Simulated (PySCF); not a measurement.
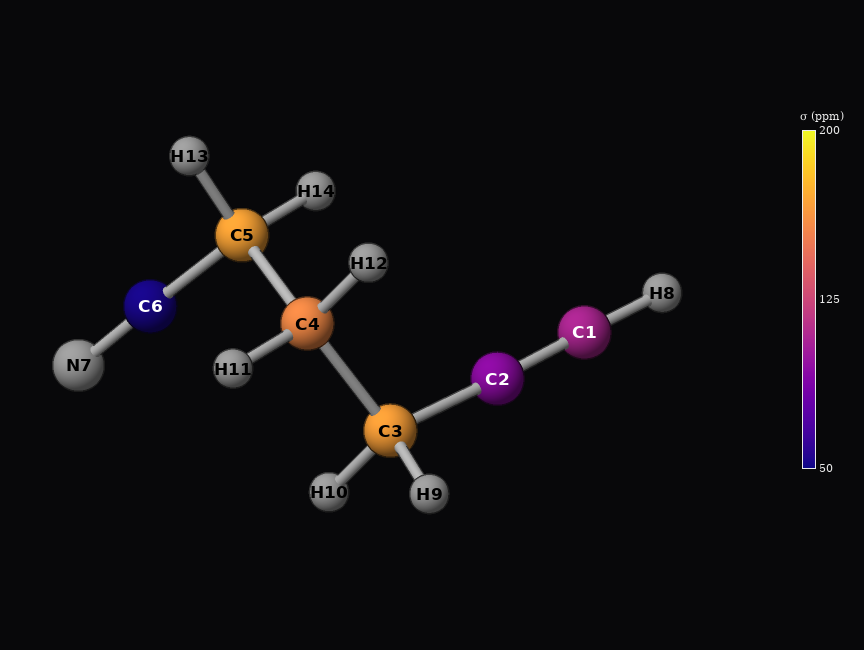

Atoms are coloured by their isotropic NMR shieldings (C only, the others grey). Computed geometry: PBE0-D3(BJ)/def2-TZVP optimisation. No frequency run is at hand to confirm it as a minimum. Level of theory: GIAO ωB97X-D/pcSseg-2 NMR shielding, non-relativistic, IEF-PCM chloroform (PySCF 2.14.0).

List the isotropic NMR shieldings of the C atoms.

| atom | σ (ppm) |
| --- | --- |
| C1 | 108.3 |
| C2 | 94.4 |
| C3 | 167.8 |
| C4 | 158.0 |
| C5 | 169.3 |
| C6 | 52.8 |

The wB97X-D/pcSseg-2 NMR shielding run behind this (14 atoms in its input) took 81 s of wall time on one thread of Intel Xeon Platinum 8375C, with a peak memory of 1.6 GiB. The host was shared with other jobs, which can slow a run.
